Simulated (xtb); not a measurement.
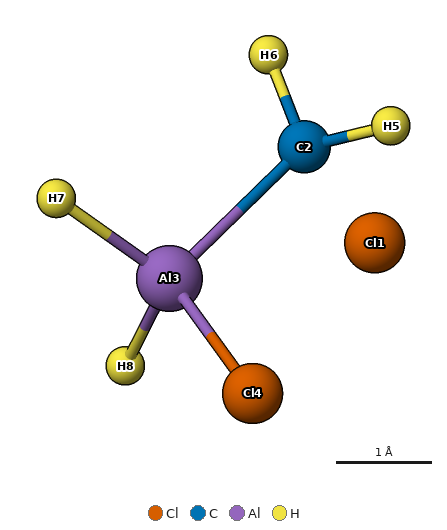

Figure 1. The input geometry (ball-and-stick view, seen at a tilt; atoms are numbered from 1 in the order of the input). Sticks mark near contacts. Bond lengths as drawn: Al–C 2.08 Å, Al–Cl 2.09 Å, Al–H 1.58 to 1.59 Å and C–H 1.10 Å.

## CH4AlCl2 (charge −1): property calculation

The run: property calculation of CH4AlCl2, charge −1. Method and program: GFN2-xTB (xtb 6.7.1).

### Input (in.coord)
```
$coord angs
    -1.5483870     0.9570130     1.8049170  Cl
     0.2001100     0.9846500     0.3956400  C
     0.0531000    -0.9283600    -0.4126500  Al
    -0.9413500    -0.7878200    -2.2432400  Cl
     0.0551800     1.8943000    -0.2014200  H
     1.0640100     1.1833700     1.0426700  H
     1.5476000    -1.4285000    -0.6447800  H
    -0.7799500    -1.8801700     0.5407100  H
$end
```

### File input.inp
```
$chrg -1
$spin 0
$end
```

Hardware: 1 thread of Intel Xeon (Sapphire Rapids), 192 GiB of memory available, shared host.

Launched with:
```bash
xtb in.coord --norestart --gfn 2 --input input.inp --ceh > run.log 2> xtb.err
```

### The program's output
```
* xtb version 6.7.1
   ID    Z sym.   atoms
    1   17 Cl     1, 4
    2    6 C      2
    3   13 Al     3
    4    1 H      5-8

           -------------------------------------------------
          |                Calculation Setup                |
           -------------------------------------------------

          program call               : xtb in.coord --norestart --gfn 2 --input input.inp --ceh
          coordinate file            : in.coord
          omp threads                :                     1

------------------------------------
 Calculation of CEH charges
 CEH charges written to ceh.charges
------------------------------------

           -------------------------------------------------
          |                 G F N 2 - x T B                 |
           -------------------------------------------------

      * Hamiltonian:
        H0-scaling (s, p, d)           1.850000    2.230000    2.230000
        zeta-weighting                 0.500000
      * Dispersion:
        s8                             2.700000
        a1                             0.520000
        a2                             5.000000
        s9                             5.000000
      * Repulsion:
        kExp                           1.500000    1.000000
        rExp                           1.000000
      * Coulomb:
        alpha                          2.000000
        third order                    shell-resolved
        anisotropic                    true
        a3                             3.000000
        a5                             4.000000
        cn-shift                       1.200000
        cn-exp                         4.000000
        max-rad                        5.000000

          ...................................................
          :                      SETUP                      :
          :.................................................:
          :  # basis functions                  38          :
          :  # atomic orbitals                  35          :
          :  # shells                           15          :
          :  # electrons                        26          :
          :  max. iterations                   250          :
          :  Hamiltonian                  GFN2-xTB          :
          :  restarted?                      false          :
          :  GBSA solvation                  false          :
          :  PC potential                    false          :
          :  electronic temp.          300.0000000     K    :
          :  accuracy                    1.0000000          :
          :  -> integral cutoff          0.2500000E+02      :
          :  -> integral neglect         0.1000000E-07      :
          :  -> SCF convergence          0.1000000E-05 Eh   :
          :  -> wf. convergence          0.1000000E-03 e    :
          :  Broyden damping             0.4000000          :
          :  net charge                         -1          :
          :  unpaired electrons                  0          :
          ...................................................

 iter      E             dE          RMSdq      gap      omega  full diag
   1    -14.5175021 -0.145175E+02  0.950E+00    3.11       0.0  T
   2    -14.5985295 -0.810274E-01  0.889E+00    2.38       1.0  T
   3    -14.6827938 -0.842643E-01  0.480E+00    2.83       1.0  T
   4    -14.6690761  0.137177E-01  0.333E+00    1.85       1.0  T
   5    -14.6910286 -0.219525E-01  0.127E+00    2.28       1.0  T
   6    -14.6919862 -0.957618E-03  0.491E-01    2.33       1.0  T
   7    -14.6924354 -0.449187E-03  0.282E-01    2.34       1.0  T
   8    -14.6925608 -0.125468E-03  0.154E-01    2.36       1.0  T
   9    -14.6926123 -0.514215E-04  0.624E-02    2.38       1.0  T
  10    -14.6926149 -0.265965E-05  0.577E-02    2.39       1.0  T
  11    -14.6926228 -0.789560E-05  0.101E-02    2.39       3.5  T
  12    -14.6926229 -0.395237E-07  0.875E-03    2.39       4.0  T
  13    -14.6926231 -0.217264E-06  0.348E-03    2.39      10.2  T
  14    -14.6926231 -0.232752E-07  0.137E-03    2.39      25.8  T
  15    -14.6926231 -0.533831E-08  0.942E-04    2.39      37.5  T
  16    -14.6926231 -0.208975E-08  0.270E-04    2.39     130.9  T

   *** convergence criteria satisfied after 16 iterations ***

         #    Occupation            Energy/Eh            Energy/eV
      -------------------------------------------------------------
         1        2.0000           -0.8911007             -24.2481
       ...           ...                  ...                  ...
         7        2.0000           -0.2694589              -7.3323
         8        2.0000           -0.2684153              -7.3040
         9        2.0000           -0.2682911              -7.3006
        10        2.0000           -0.2631998              -7.1620
        11        2.0000           -0.2545408              -6.9264
        12        2.0000           -0.2411573              -6.5622
        13        2.0000           -0.2299521              -6.2573 (HOMO)
        14                         -0.1421707              -3.8687 (LUMO)
        15                          0.0321914               0.8760
        16                          0.0464388               1.2637
        17                          0.0652388               1.7752
        18                          0.1368161               3.7230
       ...                                ...                  ...
        35                          1.1976850              32.5907
      -------------------------------------------------------------
                  HL-Gap            0.0877814 Eh            2.3887 eV
             Fermi-level           -0.1860614 Eh           -5.0630 eV

 SCC (total)                   0 d,  0 h,  0 min,  0.009 sec
 SCC setup                      ...        0 min,  0.000 sec (  0.779%)
 Dispersion                     ...        0 min,  0.000 sec (  0.344%)
 classical contributions        ...        0 min,  0.000 sec (  0.094%)
 integral evaluation            ...        0 min,  0.001 sec ( 11.787%)
 iterations                     ...        0 min,  0.005 sec ( 63.671%)
 molecular gradient             ...        0 min,  0.002 sec ( 22.264%)
 printout                       ...        0 min,  0.000 sec (  0.952%)

         :::::::::::::::::::::::::::::::::::::::::::::::::::::
         ::                     SUMMARY                     ::
         :::::::::::::::::::::::::::::::::::::::::::::::::::::
         :: total energy             -14.638100692322 Eh    ::
         :: gradient norm              0.068087335216 Eh/a0 ::
         :: HOMO-LUMO gap              2.388654287699 eV    ::
         ::.................................................::
         :: SCC energy               -14.692616768015 Eh    ::
         :: -> isotropic ES            0.133424975557 Eh    ::
         :: -> anisotropic ES          0.001662452238 Eh    ::
         :: -> anisotropic XC         -0.001982197823 Eh    ::
         :: -> dispersion             -0.006907921441 Eh    ::
         :: repulsion energy           0.054516075693 Eh    ::
         :: add. restraining           0.000000000000 Eh    ::
         :: total charge              -1.000000000000 e     ::
         :::::::::::::::::::::::::::::::::::::::::::::::::::::

           -------------------------------------------------
          |                Property Printout                |
           -------------------------------------------------

    * Orbital Energies and Occupations

         #    Occupation            Energy/Eh            Energy/eV
      -------------------------------------------------------------
         1        2.0000           -0.8911007             -24.2481
         2        2.0000           -0.8816997             -23.9923
         3        2.0000           -0.4381407             -11.9224
         4        2.0000           -0.3427207              -9.3259
         5        2.0000           -0.3386025              -9.2138
         6        2.0000           -0.3022290              -8.2241
         7        2.0000           -0.2694589              -7.3323
         8        2.0000           -0.2684153              -7.3040
         9        2.0000           -0.2682911              -7.3006
        10        2.0000           -0.2631998              -7.1620
        11        2.0000           -0.2545408              -6.9264
        12        2.0000           -0.2411573              -6.5622
        13        2.0000           -0.2299521              -6.2573 (HOMO)
        14                         -0.1421707              -3.8687 (LUMO)
        15                          0.0321914               0.8760
        16                          0.0464388               1.2637
        17                          0.0652388               1.7752
        18                          0.1368161               3.7230
        19                          0.1511379               4.1127
        20                          0.1766637               4.8073
        21                          0.1965946               5.3496
        22                          0.1978379               5.3834
        23                          0.1987235               5.4075
        24                          0.2007881               5.4637
       ...                                ...                  ...
        35                          1.1976850              32.5907
      -------------------------------------------------------------
                  HL-Gap            0.0877814 Eh            2.3887 eV
             Fermi-level           -0.1860614 Eh           -5.0630 eV

     #   Z          covCN         q      C6AA      α(0)
     1  17 Cl       0.590    -0.371   109.927    16.026
     2   6 C        3.231    -0.080    29.114     8.761
     3  13 Al       3.351     0.304    94.818    19.842
     4  17 Cl       0.768    -0.380   111.296    16.138
     5   1 H        0.924     0.030     2.591     2.517
     6   1 H        0.924     0.018     2.770     2.603
     7   1 H        0.869    -0.269    17.971     6.639
     8   1 H        0.872    -0.251    15.648     6.194

 Mol. C6AA /au·bohr⁶  :       2235.492270
 Mol. C8AA /au·bohr⁸  :      88251.244575
 Mol. α(0) /au        :         78.720239

Wiberg/Mayer (AO) data.
largest (>0.10) Wiberg bond orders for each atom

 ---------------------------------------------------------------------------
     #   Z sym  total        # sym  WBO       # sym  WBO       # sym  WBO
 ---------------------------------------------------------------------------
     1  17 Cl   0.895 --     2 C    0.794
     2   6 C    3.560 --     6 H    0.973     5 H    0.968     1 Cl   0.794
                             3 Al   0.755
     3  13 Al   3.648 --     4 Cl   1.057     8 H    0.852     7 H    0.840
                             2 C    0.755
     4  17 Cl   1.120 --     3 Al   1.057
     5   1 H    0.999 --     2 C    0.968
     6   1 H    1.000 --     2 C    0.973
     7   1 H    0.927 --     3 Al   0.840
     8   1 H    0.937 --     3 Al   0.852
 ---------------------------------------------------------------------------

Topologies differ in total number of bonds
Writing topology from bond orders to xtbtopo.mol

molecular dipole:
                 x           y           z       tot (Debye)
 q only:        1.381       0.977       0.144
   full:        1.522       1.116       0.568       5.009
molecular quadrupole (traceless):
                xx          xy          yy          xz          yz          zz
 q only:        1.661       2.625       3.317       3.294      -6.478      -4.978
  q+dip:        3.441       3.653       5.145       1.570      -8.244      -8.585
   full:        2.578       3.451       5.146       2.139      -7.403      -7.724

           -------------------------------------------------
          | TOTAL ENERGY              -14.638100692322 Eh   |
          | GRADIENT NORM               0.068087335216 Eh/α |
          | HOMO-LUMO GAP               2.388654287699 eV   |
           -------------------------------------------------

------------------------------------------------------------------------
------------------------------------------------------------------------
 total:
 *  cpu-time:     0 d,  0 h,  0 min,  0.021 sec
 * ratio c/w:     1.000 speedup
 SCF:
 *  cpu-time:     0 d,  0 h,  0 min,  0.009 sec
 * ratio c/w:     1.000 speedup
```

### Standard error
```
normal termination of xtb
```

### Summary

- outcome: converged
- electrons treated: 26
- total energy: −14.638101 hartree
- dispersion energy: −0.006908 hartree
- basis functions: 38
- HOMO: −6.26 eV
- LUMO: −3.87 eV
- peak memory: 0.07 GiB
